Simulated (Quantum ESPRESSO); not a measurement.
# Bi: electron bands

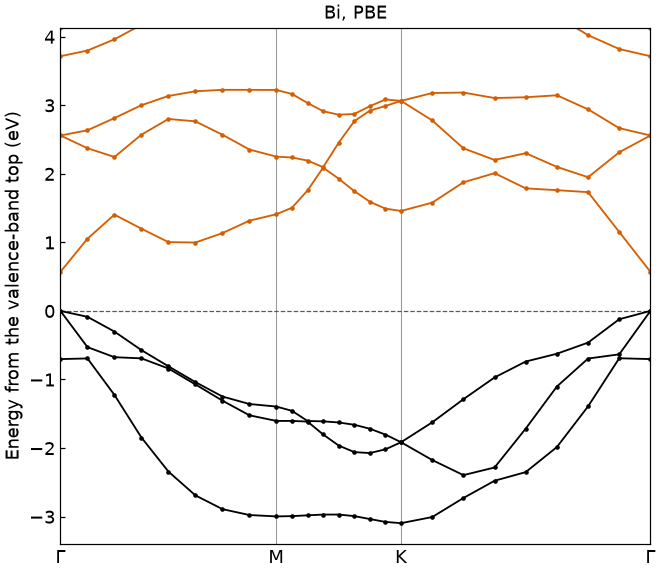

A single layer of Bi with a hexagonal cell, 1.7 Å from its lowest to its highest nuclei, with a = 4.360 Å in the plane. The bands below were calculated in Quantum ESPRESSO with the PBE functional (a plane-wave cutoff of 1034 eV). Dots are the computed points. Zero is the top of the valence band.

Both band edges lie at Γ on this path. The smallest gap on the path, 0.57 eV, is a vertical one to within 0.01 eV. The top valence bands (3 of them) reach down to −3.1 eV. Spin–orbit coupling is left out.

| point | highest filled (eV) | lowest empty (eV) | difference (eV) |
| --- | --- | --- | --- |
| Γ | 0.00 | 0.57 | 0.57 |
| M | −1.39 | 1.41 | 2.81 |
| K | −1.92 | 1.46 | 3.37 |

Wall times in the study that this comes from, which may hold more runs than are used here (Quantum ESPRESSO's pw.x, PBE, Bi, 2 atoms, cutoff 76 Ry), all on 8 MPI ranks of Arm Neoverse V1, shared host:

| run | k-mesh | wall time |
| --- | --- | --- |
| SCF | 9×9×1 | 20 s |
| bands at fixed density | – | 10 s |

Each time is that of one step. Some steps read the files of earlier runs, which need not all be listed here.

[This study's Quantum ESPRESSO runs used version 7.5.]
